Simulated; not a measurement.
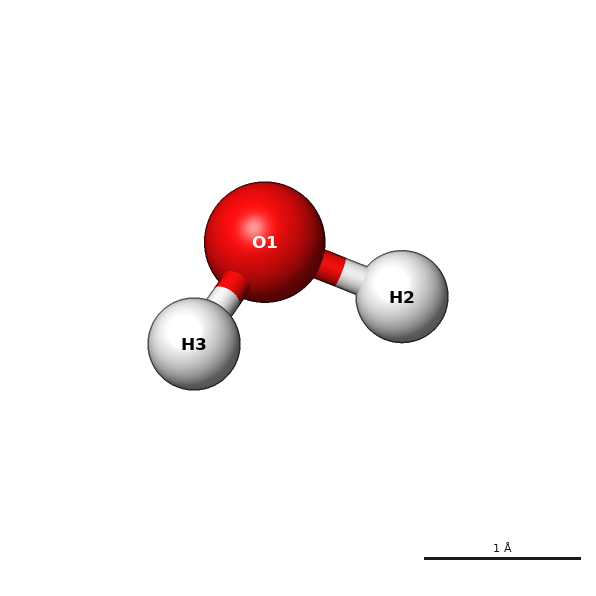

Atoms carry their numbers in the input. The geometry was computed by an optimisation with PBE0-D4/def2-TZVP.

List the bonds and their lengths.

```
 bond  length (Å)
O1–H2       0.960
O1–H3       0.960
```

Cost: the PBE0-D4/def2-TZVP relaxation behind this (3 atoms in its input) took 0.6 s of wall time on 4 threads of Arm Neoverse V2. The host was shared, and the program was a development build.
